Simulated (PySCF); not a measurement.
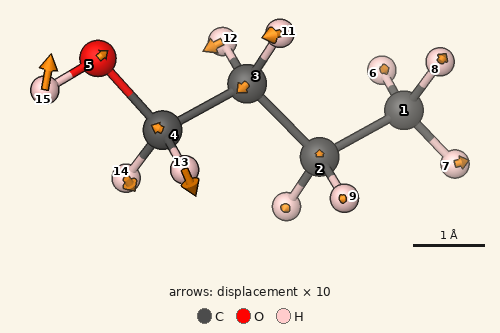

This is a relaxation of C$_{4}$H$_{10}$O. The starting structure is drawn; orange arrows show the displacements, 10 times their true length. The two geometries are superimposed by the best rigid fit.

Style: ball-and-stick. Shown at a tilt.

The start comes from MMFF94s.

Method: PBE0-D3(BJ)/def2-SVP geometry optimisation, gas phase in PySCF. 

Question: What did the optimiser do to the structure, and how much energy did it gain?

Answer: After 7 geometry steps the energy has fallen by 1.22 kcal/mol. The largest force component goes from 1.3 to 0.014 eV/Å. The largest move after the best rigid fit is that of an H atom, 0.054 Å. Largest moves by element: H 0.054 Å, C 0.022 Å, O 0.019 Å. Near-neighbour distances that change, for instance: C–O 1.421 → 1.403 Å, C–H 1.095 → 1.110 Å, H–O 0.972 → 0.961 Å, C–C 1.522 → 1.513 Å. Bond angles that change, for instance: O–C–H 108.5° → 111.7°, H–C–H 109.0° → 106.5°. The run took about 29 core-seconds on a shared host.
